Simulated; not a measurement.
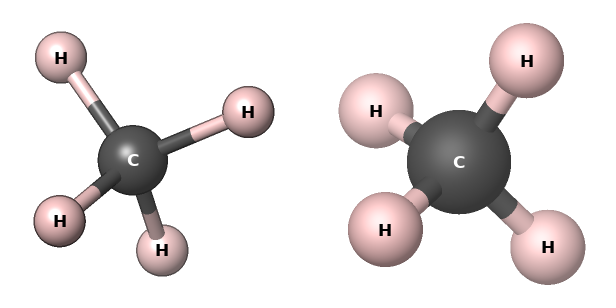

Both panels show the same species.

Description:

It has 5 atoms: 1 carbon and 4 hydrogen (CH₄). This geometry has Td symmetry. Coordination: 1 C tetrahedral.

More results for the same structure follow; atom numbers are the same in all pictures, views and colours differ. The geometry was computed by an optimisation with PBE0-D4/def2-TZVP.

Shape

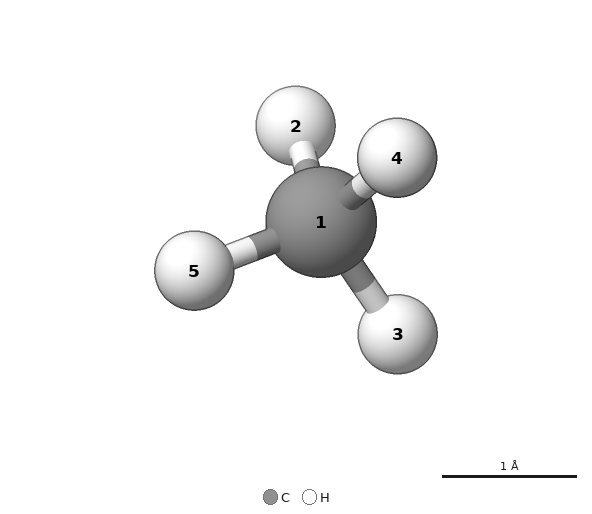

The atoms are numbered.

List the bonds and their lengths.

```json
{"bond": "C1–H2", "length (Å)": "1.090"}
{"bond": "C1–H3", "length (Å)": "1.090"}
{"bond": "C1–H4", "length (Å)": "1.090"}
{"bond": "C1–H5", "length (Å)": "1.090"}
```

Charges

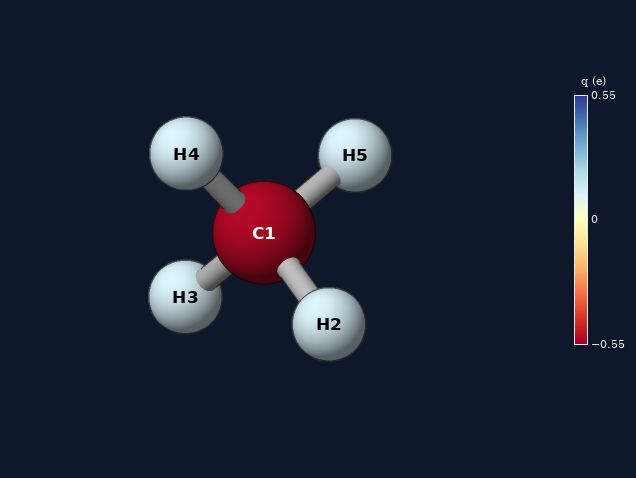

Atoms are coloured by their Mulliken charges. Level of theory: RKS PBE0-D4/def2-TZVP.

Give the Mulliken charges atom by atom.

| atom | value (e) |
| --- | --- |
| C1 | −0.53 |
| H2 | 0.13 |
| H3 | 0.13 |
| H4 | 0.13 |
| H5 | 0.13 |

Vibrations

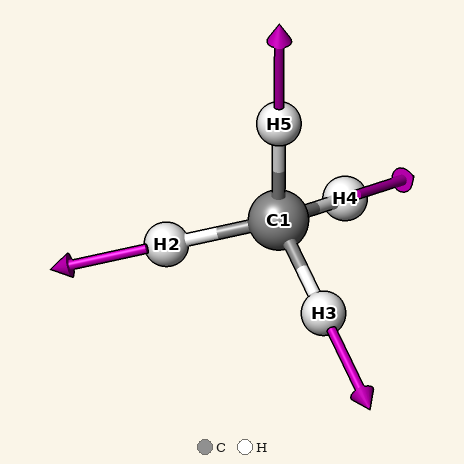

The arrows show one normal mode. Harmonic vibrations computed with RKS PBE0-D4/def2-TZVP at a stationary point of the same level.

> Describe the motion.

Mostly in-phase stretching of 4 C–H bonds.

> Estimate its harmonic wavenumber.

3047 cm⁻¹; it is mode 6 of 9 counted from the lowest.

Electronic properties

Properties computed with RKS PBE0-D4/def2-TZVPP.

What does the calculation give?

- HOMO energy (Kohn–Sham orbital): −10.98 eV
- LUMO energy (Kohn–Sham orbital): 1.70 eV
- HOMO–LUMO gap: 12.68 eV

Thermal motion

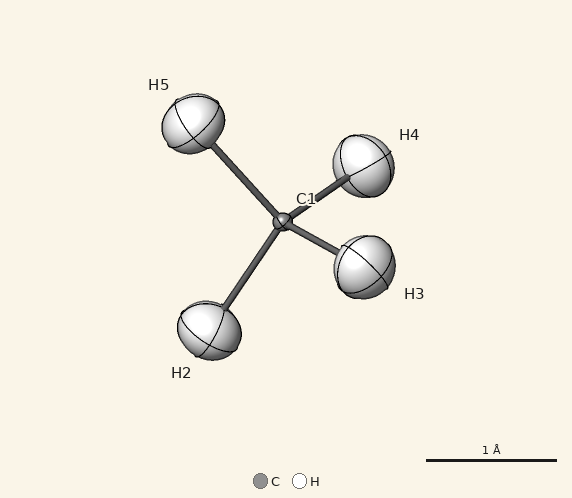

Displacement ellipsoids at the 50 % level, enlarged 2 times, from the internal vibrations of the free molecule (harmonic, no overall translation or rotation; no half-axis is drawn under 0.075 Å). Vibrations computed with RKS PBE0-D4/def2-TZVP. Temperature: 400 K.

> Which atom moves most?

H2, H3, H4, H5, with U_eq = 0.0062 Å².

Give the displacement parameters, one line for each set of equivalent atoms.

| atom | U_eq (Å²) | rms amplitudes (Å) |
| --- | --- | --- |
| C1 | 0.00021 | 0.015, 0.015, 0.015 |
| H2, H3, H4, H5 | 0.0062 | 0.071, 0.082, 0.082 |

Mulliken values depend strongly on the basis set and can even reverse the polarity of a bond.

Wall-clock times with 5 atoms in the input: PBE0-D4/def2-TZVPP, 0.2 s; PBE0-D4/def2-TZVP relaxation, 0.55 s; PBE0-D4/def2-TZVP vibrational analysis, 1.7 s. They ran on 8 threads of Arm Neoverse V1. Launch command: `dft run in.yaml --threads 8 --pin off --events-out ev --progress --plain --max-ram 19148MiB`. Each time covers all that its run computed. The hosts were shared, so the times are rough. The program was a development build.
